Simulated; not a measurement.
# O on a two-dimensional sheet of GeSe of the puckered type: a line through an energy map

How does the energy of O on a two-dimensional sheet of GeSe of the puckered type (4 atoms of substrate and one adsorbate in a 1 × 1 cell) vary with position of O5 along the first surface vector, from above Se3, at position of O5 along the second surface vector, from above Se3 = 0.500?

Computed with an electronic-structure code (DFT PBE+D3(BJ), scalar-relativistic, plane waves, PAW, unless a step's input says otherwise).

1 further run of the same task is left out (set aside as unsound or not needed).

## Step 1: The system as given

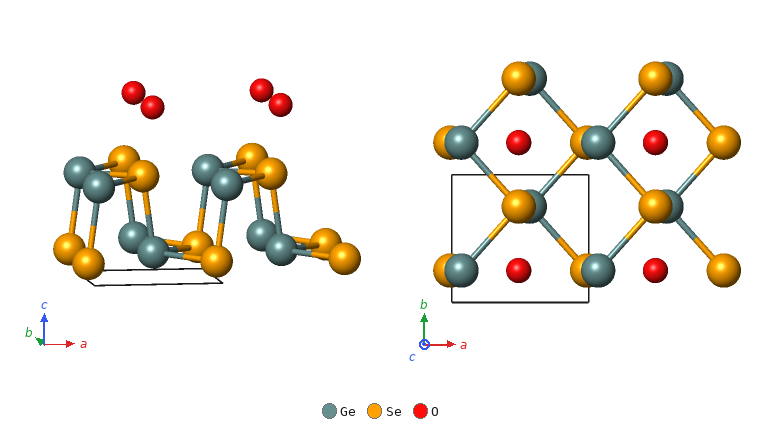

The starting structure, seen from the side (left, normal up) and from above (right) (germanium teal, selenium orange, oxygen red; 2×2 surface cells, with atoms on the cell's edges repeated; the outline under the slab is one cell, and the vacuum is left out).

Coordinates:

```cif
data_structure
_symmetry_space_group_name_H-M 'Pm'
_symmetry_Int_Tables_number 6
_cell_length_a 4.2351
_cell_length_b 3.9621
_cell_length_c 19.7029
_cell_angle_alpha 90.000
_cell_angle_beta 90.000
_cell_angle_gamma 90.000
_cell_volume 330.61
loop_
_atom_site_label
_atom_site_type_symbol
_atom_site_symmetry_multiplicity
_atom_site_Wyckoff_symbol
_atom_site_fract_x
_atom_site_fract_y
_atom_site_fract_z
_atom_site_occupancy
Ge1 Ge 1 a 0.07062 0.00000 0.33049 1
Ge2 Ge 1 b 0.57062 0.50000 0.20765 1
Se1 Se 1 b 0.48938 0.50000 0.33512 1
Se2 Se 1 a 0.98938 0.00000 0.20302 1
O1 O 1 a 0.48938 0.00000 0.46201 1
```

This is the geometry of the first run shown, built on a cell relaxed beforehand with the same method.

## Step 2: What is varied

Atoms count from 1 in the order of the input.

O is moved over the surface cell at a fixed height above a rigid substrate; the origin of the map has the adsorbate above Se3; the height is held at 2.50 Å.

First coordinate, position of O5 along the first surface vector, from above Se3: 6 values from 0.000 to 0.833, periodic. Second coordinate, position of O5 along the second surface vector, from above Se3: 6 values from 0.000 to 0.833, periodic.

Nothing else is relaxed. Points are written as (first, second).

The two vectors of the plane (Å): (4.235, 0.000, 0.000); (0.000, 3.962, 0.000).

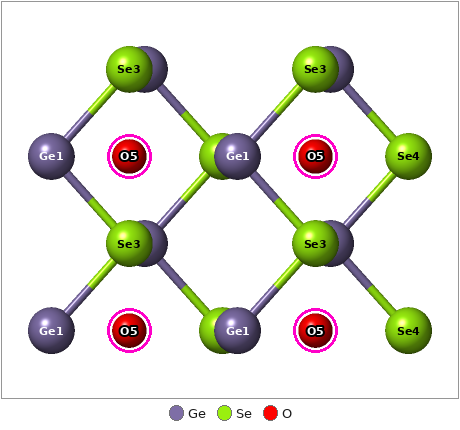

The geometry at (0/6, 3/6) of the map's two axes. Rings mark the moved atoms.

## Step 3: Point (0/6, 3/6) of the map's two axes

The cell repeats along c, and a dipole correction in the vacuum removes the field between the copies.

Contents of input.yaml:

```yaml
crystal:
  lattice:
    - [4.2351072793, 0.0, 0.0]
    - [0.0, 3.9620833977, 0.0]
    - [0.0, 0.0, 19.7028722899]
  atoms:
    - { symbol: Ge, position: [0.0706158829, 0.25, 0.3304911327] }
    - { symbol: Ge, position: [0.5706158829, 0.75, 0.2076472734] }
    - { symbol: Se, position: [0.4893841171, 0.75, 0.3351223209] }
    - { symbol: Se, position: [0.9893841171, 0.25, 0.2030160852] }
    - { symbol: O, position: [0.4893841171, 1.25, 0.4620073742], spin: 2.0 }
basis:
  ecutwfc: 420
kpoints:
  mp_grid: { grid: [6, 7, 1] }
hamiltonian:
  xc: pbe
  pseudopotentials: { kind: paw, paw: { folder: soft_1 } }
  dispersion: d3bj
scf:
  occupations: { method: gaussian, width: 0.05 }
output:
  forces: true
  eigenvalues: true
  populations: true
magnetization:
  spin_polarized: true
efield:
  axis: 3
  dipole_correction: true
  ramp_width: 0.04
```

Launch:

```sh
$ dft run input.yaml --threads 2 --pin off --max-ram 6144MiB --backend cpu --events-out ev --progress --plain --runs-dir out
```

The program printed, cut to the lines that bear on the results:

```text
Warning: RAYON_NUM_THREADS=2 ignored (pool sized by the plan → 2); use --threads N
[...]
Pseudopotentials: kind: paw
Pseudopotential: Ge, paw, valence charge 14, recommended cutoff 420 eV (normal), <dir>
Pseudopotential: Se, paw, valence charge 16, recommended cutoff 420 eV (normal), <dir>
Pseudopotential: O, paw, valence charge 6, recommended cutoff 420 eV (normal), <dir>
Functional definition: PBE
[...]
Crystal: 5 atoms, lattice volume = 330.611 Å³
Basis set: ecut = 420 eV, 6443 PW (Γ), exchange–correlation on 60×54×270 points (8 copies of the dense FFT grid, shifted against one another)
Bands: 41, of which v1, the nominal top of the filled ones, is band 33 counted from 1 (32 counted from 0)
Symmetry: 2 space group operations
k-points: 16 of 42 (time reversal used)
[...]
Starting moments: Σ|m| = 2 μB on 1 of 5 sites
[...]
SCF iter   1: F=—  HF=-20094.089180 eV  |F-HF|=—  |Δ(HF+E_count)|=         —  Δρ=6.31e-2 (↑8.25e-3 ↓6.31e-2)  dr2=5.04e1  dr2_m=2.82e0  M=0.083 μB ∫|m|=0.391 μB  β_m=0.30  ethr=3.10e-3  p=-0.000 e·Å  D=-4.95e-6 V/Å  ΔV_dip=0.00 eV  dr2_dipole=1.40e1  V_vac-E_F(+/−)=6.55/6.55 eV  ⟨swp⟩=9.0 [...]
spin=Collinear: LDOS preconditioning applied to the charge; magnetization (m = ρ↑ − ρ↓) channel mixes plain (no charge-response kernel on spin).
[...]
spin-set hold released at iteration 10 (site moments contracting): the magnetisation degrees of freedom join the quasi-Newton model from the next iteration; the mixer history was flushed
[...]
SCF converged after 31 iterations
Magnetization: 1.9074 μB (33.9537 up, 32.0463 down)
Absolute magnetization: 1.9615 μB (∫|ρ↑−ρ↓|, with the PAW one-centre terms)
Spin contamination: 0.0236 ħ² per cell (⟨S²⟩ above its minimum at these occupations)
Per-site moments (μB) at R_I (Å): [(0.0051862846556121915, 1.0457189376960017), (0.022691557600951283, 1.0457189376960017), (0.050866452512779346, 1.0457189376960017), (0.009121348565601553, 1.0457189376960017), (1.7280920494499328, 1.295274150153248)]
Free energy (F): -20092.226294 eV
[...]
E sigma→0 (E₀):  -20092.224826 eV
Entropy (-TS):   -0.002936 eV (-0.587 meV/atom)
Fermi energy:    -1.725586 eV
Dipole field:    D = -0.110531 V/Å  (p = -0.201948 e·Å, saw-weighted, corrected)
Work function:   Φ+ = 6.9103 eV   Φ− = 4.7325 eV
Levels:          The Fermi level and band energies are counted from a zero that moves with the ramp; work functions are not
[...]
--- Forces (eV/Å), atoms counted from 1 ---
  atom   1  Ge     0.08663476     0.00000000     0.57684651
  atom   2  Ge     0.05863742     0.00000000     0.12105343
  atom   3  Se    -0.02118659     0.00000000     0.10805195
  atom   4  Se    -0.04625406     0.00000000    -0.34043786
  atom   5  O     -0.07783083     0.00000000    -0.46550150
[...]
--- Band table (eV; the first three rows and the last of 32) ---
[...]
--- Löwdin populations: 5 sites ---
  site symbol       q [e]    m [muB]
     0     Ge     13.7495    -0.0003
     1     Ge     13.8186     0.0545
     2     Se     16.0000     0.0588
     3     Se     16.1095     0.0118
     4      O      6.1529     1.7841
  spilling = 0.002566 (of n_electrons = 66.000000)
```

It took 25 s on 2 threads of Intel Xeon 6975P-C (Granite Rapids), shared host; peak memory 0.77 GiB.

This gives work function 6.91 eV (top face), 4.73 eV (bottom face); dipole along +c -0.202 e·Å per cell.

## Step 4: Grid point (1/6, 3/6) of the map's two axes

input.yaml, as its differences from that of step 3:

```diff
@@ -10,3 +10,3 @@
     - { symbol: Se, position: [0.9893841171, 0.25, 0.2030160852] }
-    - { symbol: O, position: [0.4893841171, 1.25, 0.4620073742], spin: 2.0 }
+    - { symbol: O, position: [0.6560507838, 1.25, 0.4620073742], spin: 2.0 }
 basis:
```

Launch:

```sh
$ dft run input.yaml --threads 2 --pin off --max-ram 6144MiB --backend cpu --events-out ev --progress --plain --runs-dir out
```

The program printed, cut to the lines that bear on the results:

```text
Warning: RAYON_NUM_THREADS=2 ignored (pool sized by the plan → 2); use --threads N
[...]
Pseudopotentials: kind: paw
Pseudopotential: Ge, paw, valence charge 14, recommended cutoff 420 eV (normal), <dir>
Pseudopotential: Se, paw, valence charge 16, recommended cutoff 420 eV (normal), <dir>
Pseudopotential: O, paw, valence charge 6, recommended cutoff 420 eV (normal), <dir>
Functional definition: PBE
[...]
Crystal: 5 atoms, lattice volume = 330.611 Å³
Basis set: ecut = 420 eV, 6443 PW (Γ), exchange–correlation on 60×54×270 points (8 copies of the dense FFT grid, shifted against one another)
Bands: 41, of which v1, the nominal top of the filled ones, is band 33 counted from 1 (32 counted from 0)
Symmetry: 2 space group operations
k-points: 16 of 42 (time reversal used)
[...]
Starting moments: Σ|m| = 2 μB on 1 of 5 sites
[...]
Free energy (F): -20092.225931 eV
[...]
E sigma→0 (E₀):  -20092.225417 eV
Entropy (-TS):   -0.001029 eV (-0.206 meV/atom)
Fermi energy:    -1.685485 eV
Dipole field:    D = -0.119460 V/Å  (p = -0.218263 e·Å, saw-weighted, corrected)
Work function:   Φ+ = 6.9708 eV   Φ− = 4.6171 eV
Levels:          The Fermi level and band energies are counted from a zero that moves with the ramp; work functions are not
[...]
--- Forces (eV/Å), atoms counted from 1 ---
  atom   1  Ge     0.13064945     0.00000000     0.47916380
  atom   2  Ge    -0.05189130     0.00000000     0.03672316
  atom   3  Se    -0.13613075     0.00000000     0.05671976
  atom   4  Se    -0.05259049     0.00000000    -0.07688634
  atom   5  O      0.10996337     0.00000000    -0.49571636
[...]
--- Band table (eV; the first three rows and the last of 32) ---
[...]
--- Löwdin populations: 5 sites ---
  site symbol       q [e]    m [muB]
     0     Ge     13.7412     0.0288
     1     Ge     13.8345     0.0264
     2     Se     15.9960     0.0837
     3     Se     16.0960     0.0643
     4      O      6.1623     1.7818
  spilling = 0.002575 (of n_electrons = 66.000000)
```

Run time: 20 s. Hardware: 2 threads of Intel Xeon 6975P-C (Granite Rapids), shared host; peak memory 0.77 GiB.

From the log: work function 6.97 eV (top face), 4.62 eV (bottom face); gap on the mesh 0.08 eV, too small against the smearing to count; dipole along +c -0.218 e·Å per cell.

## Step 5: Point (2/6, 3/6) of the map's two axes

input.yaml, as its differences from that of step 4:

```diff
@@ -10,3 +10,3 @@
     - { symbol: Se, position: [0.9893841171, 0.25, 0.2030160852] }
-    - { symbol: O, position: [0.6560507838, 1.25, 0.4620073742], spin: 2.0 }
+    - { symbol: O, position: [0.8227174505, 1.25, 0.4620073742], spin: 2.0 }
 basis:
```

Launch:

```sh
$ dft run input.yaml --threads 2 --pin off --max-ram 6144MiB --backend cpu --events-out ev --progress --plain --runs-dir out
```

The program printed, cut to the lines that bear on the results:

```text
[...]
at 6 of the mixer's solves, the last at iteration 19, it left a direction of its history that read negative out of its fit and stepped the other way along it
SCF converged after 40 iterations
Magnetization: 1.9951 μB (33.9976 up, 32.0024 down)
Absolute magnetization: 2.0613 μB (∫|ρ↑−ρ↓|, with the PAW one-centre terms)
Spin contamination: 0.0128 ħ² per cell (⟨S²⟩ above its minimum at these occupations)
Per-site moments (μB) at R_I (Å): [(0.05331598761634973, 1.0457189376960017), (0.005642641767752998, 1.0457189376960017), (0.055803089340123915, 1.0457189376960017), (0.06736423026284652, 1.0457189376960017), (1.6411690365170057, 1.1532901939338445)]
Free energy (F): -20092.342988 eV
[...]
E sigma→0 (E₀):  -20092.342818 eV
Entropy (-TS):   -0.000341 eV (-0.068 meV/atom)
Fermi energy:    -1.751886 eV
Dipole field:    D = -0.132435 V/Å  (p = -0.241969 e·Å, saw-weighted, corrected)
Work function:   Φ+ = 7.1769 eV   Φ− = 4.5676 eV
Levels:          The Fermi level and band energies are counted from a zero that moves with the ramp; work functions are not
[...]
--- Forces (eV/Å), atoms counted from 1 ---
  atom   1  Ge     0.09457237     0.00000000     0.77861585
  atom   2  Ge    -0.08871571     0.00000000    -0.01565459
  atom   3  Se    -0.11970925     0.00000000     0.06744079
  atom   4  Se    -0.07855980     0.00000000    -0.04267935
  atom   5  O      0.19242815     0.00000000    -0.78775355
[...]
--- Band table (eV; the first three rows and the last of 32) ---
[...]
--- Löwdin populations: 5 sites ---
  site symbol       q [e]    m [muB]
     0     Ge     13.7145     0.0543
     1     Ge     13.8414     0.0099
     2     Se     16.0008     0.0816
     3     Se     16.0899     0.1161
     4      O      6.1820     1.7300
  spilling = 0.002596 (of n_electrons = 66.000000)
```

Wall time 64 s (2 threads of Intel Xeon 6975P-C (Granite Rapids), shared host); peak memory 1.1 GiB.

From the log: work function 7.18 eV (top face), 4.57 eV (bottom face); gap on the mesh 0.10 eV, too small against the smearing to count; dipole along +c -0.242 e·Å per cell.

## Step 6: The run at (3/6, 3/6) of the map's two axes

input.yaml, as its differences from that of step 5:

```diff
@@ -10,3 +10,3 @@
     - { symbol: Se, position: [0.9893841171, 0.25, 0.2030160852] }
-    - { symbol: O, position: [0.8227174505, 1.25, 0.4620073742], spin: 2.0 }
+    - { symbol: O, position: [0.9893841171, 1.25, 0.4620073742], spin: 2.0 }
 basis:
```

Launch:

```sh
$ dft run input.yaml --threads 2 --pin off --max-ram 6144MiB --backend cpu --events-out ev --progress --plain --runs-dir out
```

The program printed, cut to the lines that bear on the results:

```text
[...]
at 4 of the mixer's solves, the last at iteration 14, it left a direction of its history that read negative out of its fit and stepped the other way along it
SCF converged after 26 iterations
Magnetization: 1.9657 μB (33.9828 up, 32.0172 down)
Absolute magnetization: 2.0418 μB (∫|ρ↑−ρ↓|, with the PAW one-centre terms)
Spin contamination: 0.0210 ħ² per cell (⟨S²⟩ above its minimum at these occupations)
Per-site moments (μB) at R_I (Å): [(0.06385880533777828, 1.0457189376960017), (0.0034411624032455548, 1.0457189376960017), (0.04090617239248852, 1.0457189376960017), (0.08810202635648302, 1.0457189376960017), (1.5542549559682284, 1.0782688506576623)]
Free energy (F): -20092.443866 eV
[...]
E sigma→0 (E₀):  -20092.443282 eV
Entropy (-TS):   -0.001168 eV (-0.234 meV/atom)
Fermi energy:    -1.848671 eV
Dipole field:    D = -0.140843 V/Å  (p = -0.257330 e·Å, saw-weighted, corrected)
Work function:   Φ+ = 7.3674 eV   Φ− = 4.5924 eV
Levels:          The Fermi level and band energies are counted from a zero that moves with the ramp; work functions are not
[...]
--- Forces (eV/Å), atoms counted from 1 ---
  atom   1  Ge     0.13002413     0.00000000     1.16695526
  atom   2  Ge    -0.06525628     0.00000000    -0.01754153
  atom   3  Se    -0.05147422     0.00000000     0.01491354
  atom   4  Se    -0.09598150     0.00000000    -0.12798344
  atom   5  O      0.08267974     0.00000000    -1.03631606
[...]
--- Band table (eV; the first three rows and the last of 32) ---
[...]
--- Löwdin populations: 5 sites ---
  site symbol       q [e]    m [muB]
     0     Ge     13.6962     0.0741
     1     Ge     13.8442     0.0052
     2     Se     16.0067     0.0580
     3     Se     16.0852     0.1535
     4      O      6.1949     1.6697
  spilling = 0.002619 (of n_electrons = 66.000000)
```

It took 23 s on 2 threads of Intel Xeon 6975P-C (Granite Rapids), shared host; peak memory 0.77 GiB.

Read from this run: work function 7.37 eV (top face), 4.59 eV (bottom face); dipole along +c -0.257 e·Å per cell.

## Step 7: The run at (4/6, 3/6) of the map's two axes

input.yaml, as its differences from that of step 6:

```diff
@@ -10,3 +10,3 @@
     - { symbol: Se, position: [0.9893841171, 0.25, 0.2030160852] }
-    - { symbol: O, position: [0.9893841171, 1.25, 0.4620073742], spin: 2.0 }
+    - { symbol: O, position: [1.1560507838, 1.25, 0.4620073742], spin: 2.0 }
 basis:
```

Launch:

```sh
$ dft run input.yaml --threads 2 --pin off --max-ram 6144MiB --backend cpu --events-out ev --progress --plain --runs-dir out
```

The program printed, cut to the lines that bear on the results:

```text
Warning: RAYON_NUM_THREADS=2 ignored (pool sized by the plan → 2); use --threads N
[...]
Pseudopotentials: kind: paw
Pseudopotential: Ge, paw, valence charge 14, recommended cutoff 420 eV (normal), <dir>
Pseudopotential: Se, paw, valence charge 16, recommended cutoff 420 eV (normal), <dir>
Pseudopotential: O, paw, valence charge 6, recommended cutoff 420 eV (normal), <dir>
Functional definition: PBE
[...]
Crystal: 5 atoms, lattice volume = 330.611 Å³
Basis set: ecut = 420 eV, 6443 PW (Γ), exchange–correlation on 60×54×270 points (8 copies of the dense FFT grid, shifted against one another)
Bands: 41, of which v1, the nominal top of the filled ones, is band 33 counted from 1 (32 counted from 0)
Symmetry: 2 space group operations
k-points: 16 of 42 (time reversal used)
[...]
Starting moments: Σ|m| = 2 μB on 1 of 5 sites
[...]
WARN: dispersion: an atom stands within reach of a switch of its C6 between two reference coordination numbers of its element: through that C6 alone, e_disp changes by 0.025 eV or more while the distances to its neighbours run over a stretch of 0.05 Å that contains this geometry (sites [...]
Free energy (F): -20092.458904 eV
[...]
E sigma→0 (E₀):  -20092.457996 eV
Entropy (-TS):   -0.001817 eV (-0.363 meV/atom)
Fermi energy:    -1.841072 eV
Dipole field:    D = -0.136036 V/Å  (p = -0.248547 e·Å, saw-weighted, corrected)
Work function:   Φ+ = 7.3434 eV   Φ− = 4.6631 eV
Levels:          The Fermi level and band energies are counted from a zero that moves with the ramp; work functions are not
[...]
--- Forces (eV/Å), atoms counted from 1 ---
  atom   1  Ge     0.40415535     0.00000000     1.23031939
  atom   2  Ge    -0.07000809     0.00000000    -0.06547835
  atom   3  Se    -0.11073539     0.00000000     0.04629572
  atom   4  Se    -0.09172925     0.00000000    -0.23385336
  atom   5  O     -0.13168137     0.00000000    -0.97726254
[...]
--- Band table (eV; the first three rows and the last of 32) ---
[...]
--- Löwdin populations: 5 sites ---
  site symbol       q [e]    m [muB]
     0     Ge     13.7079     0.0660
     1     Ge     13.8411     0.0072
     2     Se     16.0011     0.0580
     3     Se     16.0902     0.1238
     4      O      6.1871     1.6700
  spilling = 0.002615 (of n_electrons = 66.000000)
```

Run time: 20 s. Hardware: 2 threads of Intel Xeon 6975P-C (Granite Rapids), shared host; peak memory 0.78 GiB.

From the log: work function 7.34 eV (top face), 4.66 eV (bottom face); dipole along +c -0.249 e·Å per cell.

## Step 8: Grid point (5/6, 3/6) of the map's two axes

input.yaml, as its differences from that of step 7:

```diff
@@ -10,3 +10,3 @@
     - { symbol: Se, position: [0.9893841171, 0.25, 0.2030160852] }
-    - { symbol: O, position: [1.1560507838, 1.25, 0.4620073742], spin: 2.0 }
+    - { symbol: O, position: [1.3227174505, 1.25, 0.4620073742], spin: 2.0 }
 basis:
```

Launch:

```sh
$ dft run input.yaml --threads 2 --pin off --max-ram 6144MiB --backend cpu --events-out ev --progress --plain --runs-dir out
```

The program printed, cut to the lines that bear on the results:

```text
Warning: RAYON_NUM_THREADS=2 ignored (pool sized by the plan → 2); use --threads N
[...]
Pseudopotentials: kind: paw
Pseudopotential: Ge, paw, valence charge 14, recommended cutoff 420 eV (normal), <dir>
Pseudopotential: Se, paw, valence charge 16, recommended cutoff 420 eV (normal), <dir>
Pseudopotential: O, paw, valence charge 6, recommended cutoff 420 eV (normal), <dir>
Functional definition: PBE
[...]
Crystal: 5 atoms, lattice volume = 330.611 Å³
Basis set: ecut = 420 eV, 6443 PW (Γ), exchange–correlation on 60×54×270 points (8 copies of the dense FFT grid, shifted against one another)
Bands: 41, of which v1, the nominal top of the filled ones, is band 33 counted from 1 (32 counted from 0)
Symmetry: 2 space group operations
k-points: 16 of 42 (time reversal used)
[...]
Starting moments: Σ|m| = 2 μB on 1 of 5 sites
[...]
Free energy (F): -20092.317692 eV
[...]
E sigma→0 (E₀):  -20092.316858 eV
Entropy (-TS):   -0.001669 eV (-0.334 meV/atom)
Fermi energy:    -1.931044 eV
Dipole field:    D = -0.129021 V/Å  (p = -0.235732 e·Å, saw-weighted, corrected)
Work function:   Φ+ = 7.3773 eV   Φ− = 4.8352 eV
Levels:          The Fermi level and band energies are counted from a zero that moves with the ramp; work functions are not
[...]
--- Forces (eV/Å), atoms counted from 1 ---
  atom   1  Ge     0.36691033     0.00000000     0.89383210
  atom   2  Ge    -0.03315505     0.00000000    -0.02801294
  atom   3  Se    -0.05692649     0.00000000     0.04345405
  atom   4  Se    -0.05872747     0.00000000    -0.27141730
  atom   5  O     -0.21810119     0.00000000    -0.63785755
[...]
--- Band table (eV; the first three rows and the last of 32) ---
[...]
--- Löwdin populations: 5 sites ---
  site symbol       q [e]    m [muB]
     0     Ge     13.7306     0.0354
     1     Ge     13.8309     0.0285
     2     Se     15.9950     0.0623
     3     Se     16.0995     0.0585
     4      O      6.1726     1.7199
  spilling = 0.002597 (of n_electrons = 66.000000)
```

Run time: 25 s. Hardware: 2 threads of Intel Xeon 6975P-C (Granite Rapids), shared host; peak memory 0.76 GiB.

Read from this run: work function 7.38 eV (top face), 4.84 eV (bottom face); dipole along +c -0.236 e·Å per cell.

## Step 9: The line in numbers

| position of O5 along the first surface vector, from above Se3 | step | energy (meV) | slope (meV per unit fraction) | band gap on the k-mesh (eV) | magnetic moment (μB per cell) | dipole moment (e·Å) |
| --- | --- | --- | --- | --- | --- | --- |
| 0.000 | 3 | 233 | 330 | 0.000 | 1.907 | −0.202 |
| 0.167 | 4 | 233 | −466 | 0.084 | 1.985 | −0.218 |
| 0.333 | 5 | 116 | −815 | 0.104 | 1.995 | −0.242 |
| 0.500 | 6 | 15 | −350 | 0.000 | 1.966 | −0.257 |
| 0.667 | 7 | 0 | 558 | 0.000 | 1.928 | −0.248 |
| 0.833 | 8 | 141 | 924 | 0.000 | 1.904 | −0.236 |

Energies count from the lowest point of the line. Slopes come from the forces (and the stress, where the cell changes), not from differences of energies.

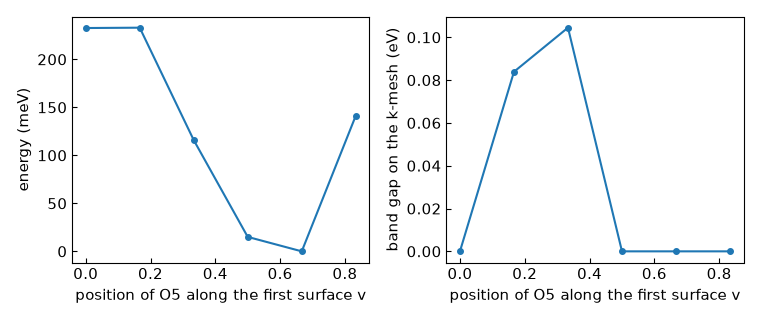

Energy and band gap on the k-mesh along the line.

In words: The lowest point of the line is at 0.667. The highest point computed, at 0.167, lies 233 meV above the lowest. The gap on the mesh reads zero on part of the line; semilocal functionals close small gaps early. This is one cut through a surface in two coordinates; it holds the lowest point sampled, which need not be a minimum. The host is rigid and the atom is kept to this plane, so wells and barriers of the map are not those of diffusion. The gap on the mesh closes on part of the grid. Near these geometries the D3 coefficients change with coordination, as the log warns; steps in energy, slope or pressure can stem from that.
